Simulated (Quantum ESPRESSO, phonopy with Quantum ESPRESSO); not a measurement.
# Grüneisen parameters and expansion of HfN (Fm-3m), part 4 of 6

Wanted: mode Grüneisen parameters of HfN and a free-energy fit over volumes.

Quantum ESPRESSO 7.5; DFT PBEsol, scalar-relativistic, plane waves, GBRV ultrasoft pseudopotentials.

So far. Step 3 (Finding the static equilibrium): After the last step pw.x solved the final cell once more on a basis chosen for it, which moves the energy without moving the atoms. Step 4 (Ground state at this cell): On a basis chosen for the relaxed cell the pressure is -0.022 GPa, small enough for phonons.

The database entry behind the starting cell differs from later determinations by our own check (about 0.3 % short), so it need not match the best structure at ambient conditions.

### 5. Forces on a displaced cell

System of this step: HfN. It takes space group Imm2 (No. 44, orthorhombic). Conventional cell: a = 6.360 Å, b = 8.994 Å, c = 6.360 Å, α = 90.00°, β = 90.00°, γ = 90.00°. Nearest to Hf lie 6 N at 2.25 Å. Hf has 6 N at 2.25 to 2.26 Å nearest. Nearest to Hf lie 6 N at 2.23 to 2.25 Å. Nearest to N lie 6 Hf at 2.23 to 2.26 Å. Nearest to N lie 6 Hf at 2.25 Å. Farther neighbours and most contacts between anions are not listed.

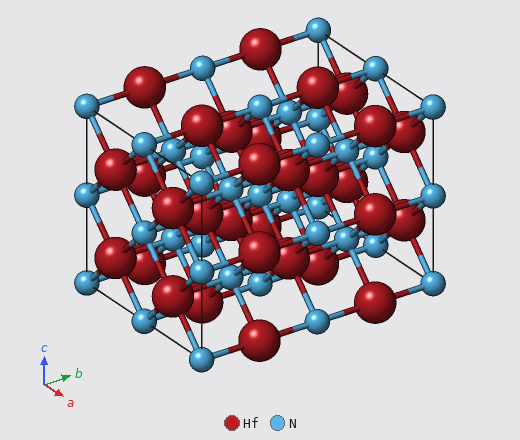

The cell of this step (hafnium red, nitrogen blue). Some periodic images of atoms are drawn too.

The input, disp-00002.in:

```
&control
   calculation = 'scf'
   prefix = 'x'
   outdir = './tmp'
   pseudo_dir = './pseudo'
   tprnfor = .true.
   disk_io = 'none'
/
&system
   ibrav = 0
   nat = 16
   ntyp = 2
   ecutwfc = 45.0
   ecutrho = 270.0
   occupations = 'smearing'
   smearing = 'mv'
   degauss = 0.02
/
&electrons
   conv_thr = 1.0d-11
   mixing_beta = 0.7
   electron_maxstep = 100
/
ATOMIC_SPECIES
 Hf    178.4900  Hf.upf
 N      14.0070  N.upf
CELL_PARAMETERS angstrom
     0.000000000    4.496882034    4.496882034
     4.496882034    0.000000000    4.496882034
     4.496882034    4.496882034    0.000000000
ATOMIC_POSITIONS crystal
 Hf     0.000000000   0.000000000   0.000000000
 Hf     0.500000000   0.000000000   0.000000000
 Hf     0.000000000   0.500000000   0.000000000
 Hf     0.500000000   0.500000000   0.000000000
 Hf     0.000000000   0.000000000   0.500000000
 Hf     0.500000000   0.000000000   0.500000000
 Hf     0.000000000   0.500000000   0.500000000
 Hf     0.500000000   0.500000000   0.500000000
 N      0.253144876   0.250000000   0.250000000
 N      0.750000000   0.250000000   0.250000000
 N      0.250000000   0.750000000   0.250000000
 N      0.750000000   0.750000000   0.250000000
 N      0.250000000   0.250000000   0.750000000
 N      0.750000000   0.250000000   0.750000000
 N      0.250000000   0.750000000   0.750000000
 N      0.750000000   0.750000000   0.750000000
K_POINTS automatic
 6 6 6 0 0 0
```

Command:

```console
$ OMP_NUM_THREADS=1 mpirun -n 4 pw.x -nk 4 -in disp-00002.in > disp-00002.out
```

The log of the run:

```text
[banner, memory and clock lines left out]
Program PWSCF v.7.5

     Message from routine setup:
     using ibrav=0 with symmetry is DISCOURAGED, use correct ibrav instead

     G-vector sticks info

     bravais-lattice index     =            0
     lattice parameter (alat)  =      12.0178  a.u.
     unit-cell volume          =    1227.3292 (a.u.)^3
     number of atoms/cell      =           16
     number of atomic types    =            2
     number of electrons       =       136.00
     number of Kohn-Sham states=           82
     kinetic-energy cutoff     =      45.0000  Ry
     charge density cutoff     =     270.0000  Ry
     scf convergence threshold =      1.0E-11
     mixing beta               =       0.7000
     number of iterations used =            8  plain     mixing
     Exchange-correlation= SLA  PW   PSX  PSC
                           (   1   4  10   8   0   0   0)

     celldm(1)=  12.017811  celldm(2)=   0.000000  celldm(3)=   0.000000
     celldm(4)=   0.000000  celldm(5)=   0.000000  celldm(6)=   0.000000

     crystal axes: (cart. coord. in units of alat)
               a(1) = (   0.000000   0.707107   0.707107 )
               a(2) = (   0.707107   0.000000   0.707107 )
               a(3) = (   0.707107   0.707107   0.000000 )

     reciprocal axes: (cart. coord. in units 2 pi/alat)
               b(1) = ( -0.707107  0.707107  0.707107 )
               b(2) = (  0.707107 -0.707107  0.707107 )
               b(3) = (  0.707107  0.707107 -0.707107 )

     PseudoPot. # 1 for Hf read from file:
     ./pseudo/Hf.upf
     Pseudo is Ultrasoft + core correction, Zval = 12.0
     Using radial grid of  921 points,  8 beta functions with:
                l(1) =   0
                l(2) =   0
                l(3) =   0
                l(4) =   1
                l(5) =   1
                l(6) =   2
                l(7) =   2
                l(8) =   3
     Q(r) pseudized with  6 coefficients,  rinner =    1.200   1.200   1.200
                                                       1.200   1.200   1.200
                                                       1.200

     PseudoPot. # 2 for N  read from file:
     ./pseudo/N.upf
     Pseudo is Ultrasoft + core correction, Zval =  5.0
     Using radial grid of  729 points,  4 beta functions with:
                l(1) =   0
                l(2) =   0
                l(3) =   1
                l(4) =   1
     Q(r) pseudized with  8 coefficients,  rinner =    0.900   0.900   0.900

     atomic species   valence    mass     pseudopotential
     Hf               12.00   178.49000     Hf( 1.00)
     N                 5.00    14.00700     N ( 1.00)

      4 Sym. Ops. (no inversion) found ( 2 have fractional translation)

   Cartesian axes

     site n.     atom                  positions (alat units)
         1        Hf     tau(   1) = (   0.0000000   0.0000000   0.0000000  )
         2        Hf     tau(   2) = (   0.0000000   0.3535534   0.3535534  )
         3        Hf     tau(   3) = (   0.3535534   0.0000000   0.3535534  )
         4        Hf     tau(   4) = (   0.3535534   0.3535534   0.7071068  )
         5        Hf     tau(   5) = (   0.3535534   0.3535534   0.0000000  )
         6        Hf     tau(   6) = (   0.3535534   0.7071068   0.3535534  )
         7        Hf     tau(   7) = (   0.7071068   0.3535534   0.3535534  )
         8        Hf     tau(   8) = (   0.7071068   0.7071068   0.7071068  )
         9        N      tau(   9) = (   0.3535534   0.3557772   0.3557772  )
        10        N      tau(  10) = (   0.3535534   0.7071068   0.7071068  )
        11        N      tau(  11) = (   0.7071068   0.3535534   0.7071068  )
        12        N      tau(  12) = (   0.7071068   0.7071068   1.0606602  )
        13        N      tau(  13) = (   0.7071068   0.7071068   0.3535534  )
        14        N      tau(  14) = (   0.7071068   1.0606602   0.7071068  )
        15        N      tau(  15) = (   1.0606602   0.7071068   0.7071068  )
        16        N      tau(  16) = (   1.0606602   1.0606602   1.0606602  )

     number of k points=    46  Marzari-Vanderbilt smearing, width (Ry)=  0.0200
                       cart. coord. in units 2pi/alat
        k(    1) = (   0.0000000   0.0000000   0.0000000), wk =   0.0092593
        k(    2) = (   0.1178511   0.1178511  -0.1178511), wk =   0.0370370
        k(    3) = (   0.2357023   0.2357023  -0.2357023), wk =   0.0370370
        k(    4) = (  -0.3535534  -0.3535534   0.3535534), wk =   0.0185185
        k(    5) = (   0.2357023   0.0000000  -0.0000000), wk =   0.0185185
        k(    6) = (   0.3535534   0.1178511  -0.1178511), wk =   0.0370370
        k(    7) = (  -0.2357023  -0.4714045   0.4714045), wk =   0.0370370
        k(    8) = (  -0.1178511  -0.3535534   0.3535534), wk =   0.0370370
        k(    9) = (   0.0000000  -0.2357023   0.2357023), wk =   0.0185185
        k(   10) = (   0.4714045   0.0000000  -0.0000000), wk =   0.0185185
        k(   11) = (  -0.1178511  -0.5892557   0.5892557), wk =   0.0370370
        k(   12) = (  -0.0000000  -0.4714045   0.4714045), wk =   0.0185185
        k(   13) = (  -0.7071068   0.0000000   0.0000000), wk =   0.0092593
        k(   14) = (  -0.2357023  -0.4714045   0.7071068), wk =   0.0740741
        k(   15) = (  -0.1178511  -0.3535534   0.5892557), wk =   0.0740741
        k(   16) = (  -0.7071068   0.2357023   0.0000000), wk =   0.0370370
[...]
k(   39) = (  -0.4714045  -0.2357023  -0.7071068), wk =   0.0740741
        k(   40) = (   0.7071068   0.4714045  -0.2357023), wk =   0.0370370
        k(   41) = (  -0.7071068   0.4714045   0.2357023), wk =   0.0370370
        k(   42) = (  -0.3535534  -0.1178511  -0.5892557), wk =   0.0370370
        k(   43) = (   0.3535534   0.1178511  -0.5892557), wk =   0.0370370
        k(   44) = (  -0.5892557   0.3535534   0.1178511), wk =   0.0740741
        k(   45) = (   0.2357023  -0.7071068   0.0000000), wk =   0.0370370
        k(   46) = (  -0.0000000  -0.2357023  -0.7071068), wk =   0.0370370

     Dense  grid:    91881 G-vectors     FFT dimensions: (  64,  64,  64)

     Smooth grid:    50237 G-vectors     FFT dimensions: (  54,  54,  54)

     Initial potential from superposition of free atoms

     starting charge     119.9999, renormalised to     136.0000

     negative rho (up, down):  9.850E-01 0.000E+00
     Starting wfcs are  136 randomized atomic wfcs

     per-process dynamical memory:   183.2 Mb

     Self-consistent Calculation

     iteration #  1     ecut=    45.00 Ry     beta= 0.70
     Davidson diagonalization with overlap
[...]
12.7173  12.7173  12.7173  12.7176  13.5746  13.5747  13.5750  15.0695
    15.0695  15.0728  15.3000  15.3001  15.3001  15.3001  15.3030  15.3031
    15.9653  15.9657  15.9658  18.6068  18.6071  18.6071  20.9279  20.9685
    20.9687  22.3411  22.3420  22.3421  22.3424  22.7795  22.7798  22.7804
    22.7804  22.7805

          k = 0.1179 0.1179-0.1179 (  6234 PWs)   bands (ev):

   -43.5706 -43.5133 -43.5074 -43.5073 -43.5073 -43.4885 -43.4882 -43.4879
   -12.9745 -12.9744 -12.9743 -12.9444 -12.8041 -12.8039 -12.8037 -12.3372
   -12.3370 -12.3367 -12.2952 -12.2952 -12.2952 -12.1140 -12.1140 -12.1139
   -12.0890 -12.0890 -12.0889 -12.0665 -12.0665 -12.0572 -11.9873 -11.9873
     1.6325   2.6740   2.6744   2.6748   4.0752   4.1829   4.1838   4.1847
    10.2182  10.2211  10.2241  10.3270  12.7908  12.7922  12.7930  12.8546
[...]
22.4997  22.5009

          k = 0.2357 0.2357-0.2357 (  6237 PWs)   bands (ev):

[...]
22.8105  22.8106

          k =-0.3536-0.3536 0.3536 (  6266 PWs)   bands (ev):

[...]
23.0902  23.5709

          k = 0.2357 0.0000-0.0000 (  6238 PWs)   bands (ev):

[...]
22.5030  22.5031

          k = 0.3536 0.1179-0.1179 (  6259 PWs)   bands (ev):

[...]
22.5482  22.6259

          k =-0.2357-0.4714 0.4714 (  6274 PWs)   bands (ev):

[...]
22.7724  22.9535

          k =-0.1179-0.3536 0.3536 (  6260 PWs)   bands (ev):

[...]
22.9479  22.9988

          k = 0.0000-0.2357 0.2357 (  6245 PWs)   bands (ev):

[...]
22.5911  22.5917

          k = 0.4714 0.0000-0.0000 (  6242 PWs)   bands (ev):

[...]
22.1261  22.1264

          k =-0.1179-0.5893 0.5893 (  6251 PWs)   bands (ev):

[...]
22.2355  22.2446

          k =-0.0000-0.4714 0.4714 (  6295 PWs)   bands (ev):

[...]
22.2395  22.2410

          k =-0.7071 0.0000 0.0000 (  6314 PWs)   bands (ev):

[...]
22.2598  22.2617

          k =-0.2357-0.4714 0.7071 (  6242 PWs)   bands (ev):

[...]
22.2838  22.7187

          k =-0.1179-0.3536 0.5893 (  6256 PWs)   bands (ev):

[...]
22.4732  22.4811

          k =-0.7071 0.2357 0.0000 (  6252 PWs)   bands (ev):

[...]
22.1964  22.1987

          k = 0.1179 0.1179 0.1179 (  6234 PWs)   bands (ev):

[...]
k = 0.2357 0.2357 0.2357 (  6237 PWs)   bands (ev):

[...]
k =-0.3536-0.3536-0.3536 (  6266 PWs)   bands (ev):

[...]
k =-0.0000 0.2357 0.0000 (  6238 PWs)   bands (ev):

[...]
k = 0.1179 0.3536 0.1179 (  6259 PWs)   bands (ev):

[...]
k =-0.1179-0.3536 0.1179 (  6259 PWs)   bands (ev):

[...]
k =-0.3536-0.1179-0.1179 (  6259 PWs)   bands (ev):

[...]
k =-0.4714-0.2357-0.4714 (  6274 PWs)   bands (ev):

[...]
k = 0.4714 0.2357-0.4714 (  6274 PWs)   bands (ev):

[...]
k = 0.2357 0.4714 0.4714 (  6274 PWs)   bands (ev):

[...]
k =-0.3536-0.1179-0.3536 (  6260 PWs)   bands (ev):

[...]
k = 0.3536 0.1179-0.3536 (  6260 PWs)   bands (ev):

[...]
k = 0.1179 0.3536 0.3536 (  6260 PWs)   bands (ev):

[...]
k =-0.2357-0.0000-0.2357 (  6245 PWs)   bands (ev):

[...]
k = 0.0000 0.2357 0.2357 (  6245 PWs)   bands (ev):

[...]
k =-0.0000 0.4714 0.0000 (  6242 PWs)   bands (ev):

[...]
k =-0.5893-0.1179-0.5893 (  6251 PWs)   bands (ev):

[...]
k = 0.5893 0.1179-0.5893 (  6251 PWs)   bands (ev):

[...]
k = 0.1179 0.5893 0.5893 (  6251 PWs)   bands (ev):

[...]
k =-0.4714-0.0000-0.4714 (  6295 PWs)   bands (ev):

[...]
k = 0.0000 0.4714 0.4714 (  6295 PWs)   bands (ev):

[...]
k =-0.0000-0.7071 0.0000 (  6314 PWs)   bands (ev):

[...]
k =-0.4714-0.2357-0.7071 (  6242 PWs)   bands (ev):

[...]
22.2843  22.7202

          k = 0.7071 0.4714-0.2357 (  6242 PWs)   bands (ev):

[...]
22.2843  22.7196

          k =-0.7071 0.4714 0.2357 (  6242 PWs)   bands (ev):

[...]
22.2833  22.7185

          k =-0.3536-0.1179-0.5893 (  6256 PWs)   bands (ev):

[...]
22.4713  22.4821

          k = 0.3536 0.1179-0.5893 (  6256 PWs)   bands (ev):

[...]
22.4768  22.4770

          k =-0.5893 0.3536 0.1179 (  6256 PWs)   bands (ev):

[...]
22.4756  22.4787

          k = 0.2357-0.7071 0.0000 (  6252 PWs)   bands (ev):

[...]
22.1957  22.1991

          k =-0.0000-0.2357-0.7071 (  6252 PWs)   bands (ev):

[...]
-12.5296 -12.5288 -12.4706 -12.4705 -12.2686 -12.2685 -12.2566 -12.2565
   -12.1769 -12.1767 -12.1493 -12.1492 -12.1076 -12.1076 -12.0636 -12.0636
     2.8536   2.8567   3.2812   3.2815   3.3525   3.3529   3.5926   3.5926
    11.4500  11.4502  11.5749  11.5749  11.9980  12.0008  12.2311  12.2366
    13.2111  13.2112  13.3594  13.3598  13.4724  13.4737  13.4794  13.4852
    13.4983  13.4985  13.9625  13.9630  14.3823  14.3861  14.5615  14.5700
    17.3937  17.3960  19.0674  19.0678  20.2063  20.2266  20.3310  20.3483
    20.4973  20.4974  21.2055  21.2060  21.5821  21.5828  22.0689  22.0818
    22.1952  22.1972

     the Fermi energy is    18.9594 ev

!    total energy              =   -1431.27898584 Ry
     estimated scf accuracy    <          9.7E-12 Ry
     smearing contrib. (-TS)   =       0.00247928 Ry
     internal energy E=F+TS    =   -1431.28146512 Ry

     The total energy is F=E-TS. E is the sum of the following terms:
     one-electron contribution =     -36.35692862 Ry
     hartree contribution      =     104.52029757 Ry
     xc contribution           =    -646.89645366 Ry
     ewald contribution        =    -852.54838041 Ry

     convergence has been achieved in  16 iterations

     negative rho (up, down):  9.149E-01 0.000E+00

     Forces acting on atoms (cartesian axes, Ry/au):

     atom    1 type  1   force =    -0.00000826    0.00029143    0.00029143
     atom    2 type  1   force =    -0.00000943    0.00049292    0.00049292
     atom    3 type  1   force =    -0.00000000    0.00203623    0.00050908
     atom    4 type  1   force =     0.00000000    0.00047510    0.00222625
     atom    5 type  1   force =    -0.00000000    0.00050908    0.00203623
     atom    6 type  1   force =     0.00000000    0.00222625    0.00047510
     atom    7 type  1   force =     0.00000943    0.00049292    0.00049292
     atom    8 type  1   force =     0.00000826    0.00029143    0.00029143
     atom    9 type  2   force =     0.00000000   -0.00768627   -0.00768627
     atom   10 type  2   force =    -0.00000000   -0.00004147   -0.00004147
     atom   11 type  2   force =    -0.00004392    0.00013503    0.00000214
     atom   12 type  2   force =     0.00004392    0.00000214    0.00013503
     atom   13 type  2   force =    -0.00004392    0.00000214    0.00013503
     atom   14 type  2   force =     0.00004392    0.00013503    0.00000214
     atom   15 type  2   force =     0.00000000    0.00004619    0.00004619
     atom   16 type  2   force =    -0.00000000    0.00059186    0.00059186

     Total force =     0.011808     Total SCF correction =     0.000009
     Message from routine punch:
     Nothing written, as per user request (disk_io='none')
```

Wall time 6.4 min (4 MPI ranks of Arm Neoverse V1, shared host); 26 min of CPU time.

Force by atom:

| atom | x (eV/Å) | y (eV/Å) | z (eV/Å) | size |
| --- | --- | --- | --- | --- |
| Hf1 | 0.000 | 0.007 | 0.007 | 0.011 |
| Hf2 | 0.000 | 0.013 | 0.013 | 0.018 |
| Hf3 | 0.000 | 0.052 | 0.013 | 0.054 |
| Hf4 | 0.000 | 0.012 | 0.057 | 0.059 |
| Hf5 | 0.000 | 0.013 | 0.052 | 0.054 |
| Hf6 | 0.000 | 0.057 | 0.012 | 0.059 |
| Hf7 | 0.000 | 0.013 | 0.013 | 0.018 |
| Hf8 | 0.000 | 0.007 | 0.007 | 0.011 |
| N9 | 0.000 | -0.198 | -0.198 | 0.279 |
| N10 | 0.000 | -0.001 | -0.001 | 0.002 |
| N11 | -0.001 | 0.003 | 0.000 | 0.004 |
| N12 | 0.001 | 0.000 | 0.003 | 0.004 |
| N13 | -0.001 | 0.000 | 0.003 | 0.004 |
| N14 | 0.001 | 0.003 | 0.000 | 0.004 |
| N15 | 0.000 | 0.001 | 0.001 | 0.002 |
| N16 | 0.000 | 0.015 | 0.015 | 0.022 |

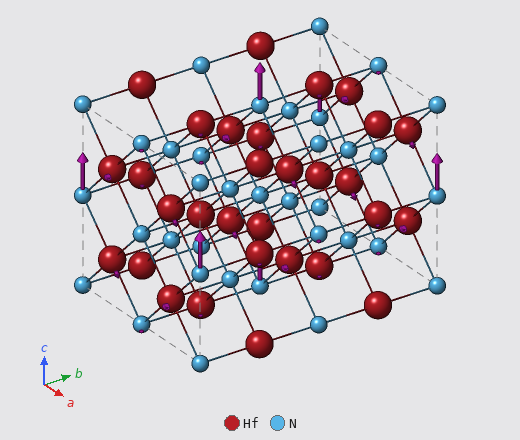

Force as arrows, the longest 0.279 eV/Å. Some periodic images of atoms are drawn too.

### 6. Forces on a displaced cell

One atom (for the harmonic constants) or a pair of atoms (for the cubic ones) is moved by a few hundredths of an ångström; the forces on all atoms give a column of force constants. The threshold is tight because the forces are small.

disp-00001.in, as its differences from disp-00002.in of step 5:

```diff
@@ -31,3 +31,3 @@
 ATOMIC_POSITIONS crystal
- Hf     0.000000000   0.000000000   0.000000000
+ Hf     0.003144876   0.000000000   0.000000000
  Hf     0.500000000   0.000000000   0.000000000
@@ -39,3 +39,3 @@
  Hf     0.500000000   0.500000000   0.500000000
- N      0.253144876   0.250000000   0.250000000
+ N      0.250000000   0.250000000   0.250000000
  N      0.750000000   0.250000000   0.250000000
```

Command:

```console
$ OMP_NUM_THREADS=1 mpirun -n 4 pw.x -nk 4 -in disp-00001.in > disp-00001.out
```

The log of the run:

```text
[banner, memory and clock lines left out]
Program PWSCF v.7.5

     Message from routine setup:
     using ibrav=0 with symmetry is DISCOURAGED, use correct ibrav instead

     G-vector sticks info

     bravais-lattice index     =            0
     lattice parameter (alat)  =      12.0178  a.u.
     unit-cell volume          =    1227.3292 (a.u.)^3
     number of atoms/cell      =           16
     number of atomic types    =            2
[...]
atom    2 type  1   force =    -0.00000000    0.00149304    0.00149304
     atom    3 type  1   force =     0.00083863    0.00014541    0.00065279
[...]
atom   15 type  2   force =     0.00004049    0.00049327    0.00049327
     atom   16 type  2   force =    -0.00000843    0.00029145    0.00029145

     Total force =     0.013421     Total SCF correction =     0.000002
     Message from routine punch:
     Nothing written, as per user request (disk_io='none')
[key lines of the parts left out:]
!    total energy              =   -1431.27896143 Ry
the Fermi energy is    18.9594 ev
convergence has been achieved in  16 iterations
```

Wall time 6.5 min (4 MPI ranks).

### 7. Lattice dynamics at this volume, V/V0 1

This step: DFT PBEsol, scalar-relativistic, plane waves, GBRV ultrasoft pseudopotentials (phonopy with Quantum ESPRESSO 4.10.0 / 7.5).

The job ended after 6.5 min (8 threads; 52 min of CPU time).

This step gave:

```
point group                              : m-3m
highest frequency                        : 543.4 cm⁻¹
Debye temperature from the second moment : 714 K
lowest frequency on the path             : 0 cm⁻¹
zero-point energy                        : 0.1234 eV/cell
Γ frequencies                            : 0, 0, 0, 509.4, 509.4, 509.4 cm⁻¹ (negative: imaginary)
```

Phonopy, no LO-TO term. The phonon branches at the labelled points (cm⁻¹):

| point | branch 1 | branch 2 | branch 3 | branch 4 | branch 5 | branch 6 |
| --- | --- | --- | --- | --- | --- | --- |
| Γ | 0 | 0 | 0 | 509 | 509 | 509 |
| X | 149 | 149 | 172 | 495 | 515 | 515 |
| U | 147 | 159 | 162 | 514 | 522 | 524 |
| jump to K | 147 | 159 | 162 | 514 | 522 | 524 |
| Γ | 0 | 0 | 0 | 509 | 509 | 509 |
| L | 127 | 127 | 173 | 535 | 543 | 543 |
| W | 155 | 155 | 160 | 518 | 518 | 523 |
| X | 149 | 149 | 172 | 495 | 515 | 515 |

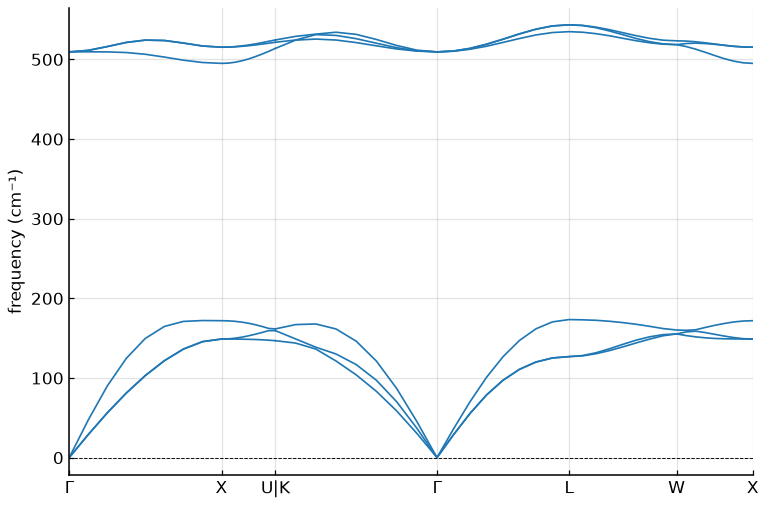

Phonon branches along the path.

Harmonic. Thermo, by row:

| T (K) | F_vib (meV/atom) | S (J/mol-atom/K) | C_V (J/mol-atom/K) |
| --- | --- | --- | --- |
| 0 | 61.68 | 0 | 0 |
| 50 | 61.5 | 1.452 | 3.984 |
| 100 | 59.56 | 6.103 | 9.38 |
| 150 | 55.22 | 10.58 | 12.84 |
| 200 | 48.66 | 14.68 | 15.73 |
| 250 | 40.06 | 18.45 | 17.95 |
| 300 | 29.6 | 21.87 | 19.55 |
| 350 | 17.45 | 24.97 | 20.71 |
| 400 | 3.77 | 27.8 | 21.55 |
| 450 | -11.31 | 30.37 | 22.18 |
| 500 | -27.67 | 32.73 | 22.65 |
| 550 | -45.21 | 34.91 | 23.01 |
| 600 | -63.83 | 36.93 | 23.3 |
| 650 | -83.46 | 38.8 | 23.53 |
| 700 | -104 | 40.55 | 23.71 |
| 750 | -125.5 | 42.19 | 23.86 |
| 800 | -147.7 | 43.74 | 23.99 |
| 850 | -170.8 | 45.2 | 24.09 |
| 900 | -194.6 | 46.58 | 24.18 |
| 950 | -219 | 47.88 | 24.26 |
| 1000 | -244.2 | 49.13 | 24.32 |

The modes has structure finer than the step of the table below, so its rows give means over 50 cm⁻¹, whole bins alone (the curve runs from -10 to 570 cm⁻¹). Peaks (cm⁻¹: height): Hf 143.1: 0.0548, 164.9: 0.0565; N 525.8: 0.137.

Phonopy on the run's constants, 21x21x21 mesh, Gaussian sigma 4.1 cm⁻¹. Table of modes by wavenumber; means over each step; values in 1/cm⁻¹/cell:

| wavenumber (cm⁻¹) | Hf | N |
| --- | --- | --- |
| 50 | 0.00154 | 9.4e-5 |
| 100 | 0.0122 | 3.5e-4 |
| 150 | 0.0444 | 4.6e-4 |
| 200 | 9.8e-4 | 5.1e-6 |
| 250 | 0 | 0 |
| 300 | 0 | 0 |
| 350 | 0 | 0 |
| 400 | 0 | 0 |
| 450 | 0 | 0 |
| 500 | 5.3e-4 | 0.0290 |

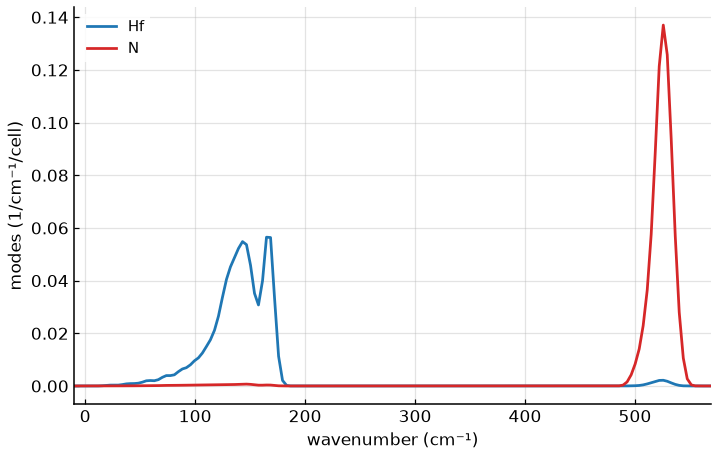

Modes, plotted against wavenumber.

No LO-TO term. The modes at Γ (shares of kinetic energy by element, %):

| mode | frequency (cm⁻¹) | symmetry | Hf % | N % |
| --- | --- | --- | --- | --- |
| 1 | 0.0 | T1u | 93 | 7 |
| 2 | 0.0 | T1u | 93 | 7 |
| 3 | 0.0 | T1u | 93 | 7 |
| 4 | 509.4 | T1u | 7 | 93 |
| 5 | 509.4 | T1u | 7 | 93 |
| 6 | 509.4 | T1u | 7 | 93 |

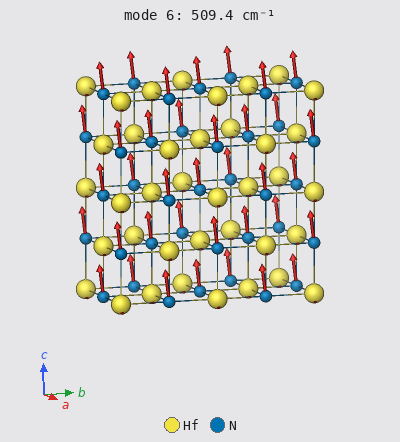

Displacement patterns of mode 6 at Γ; arrows are exaggerated. 1×2×2 conventional cells are drawn. Some periodic images of atoms are drawn too.

No mode is imaginary beyond numerical noise along the path.

The time given is that of the 2 pw.x runs on displaced cells behind this step.

(Continued in part 5 of 6.)

[Logs are printed without paths, hosts, clocks, repeated set-up lines and the standing remarks that a program may print on its own settings, such as how far it seeks lower states.]

[Hosts, paths, dates, database ids (printed as entryN), source tags and the programs' standing remarks are cut or masked in the printed files.]

[A step with changed settings may run another functional than the one named; its input shows which.]

[Of the runs on displaced cells, only some may be shown.]
